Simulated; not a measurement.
# Infrared lines of TiO₂

A single layer of TiO₂ with a hexagonal cell, 1.9 Å from its lowest to its highest nuclei, with a = 2.934 Å in the plane. Zone-centre modes computed with LDA by linear response (a plane-wave cutoff of 420 eV and 9 × 9 × 1 k-points). Each line is drawn with a width of 10 cm⁻¹, chosen for the plot; the lines are those of transverse modes.

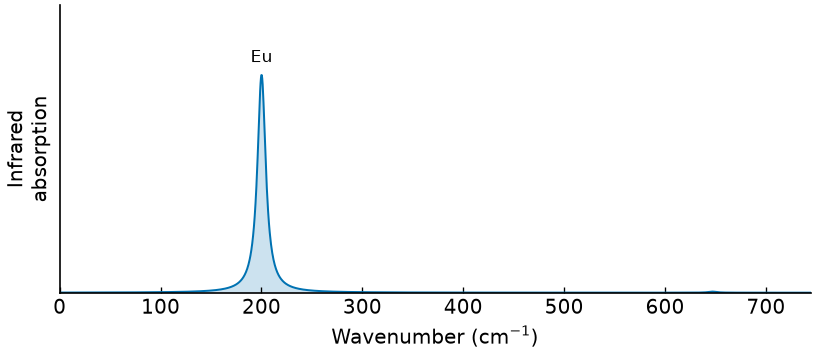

The primitive cell has three atoms, so there are 6 optical modes at the zone centre; they fall on four frequencies. Only the Eu mode at 200.1 cm⁻¹ shows in the infrared spectrum.

| frequency (cm⁻¹) | modes | symmetry | infrared (strongest = 100) |
| --- | --- | --- | --- |
| 200.1 | 2 | Eu | 100 |
| 514.6 | 2 | Eg | 0 |
| 603.8 | 1 | A1g | 0 |
| 647.0 | 1 | A2u | 0.5 |

Measured cost: 57 s on 2 threads of Arm Neoverse V1, shared host (DFPT phonons, LDA, TiO2, 3 atoms, k-mesh 9×9×1, cutoff 420 eV).
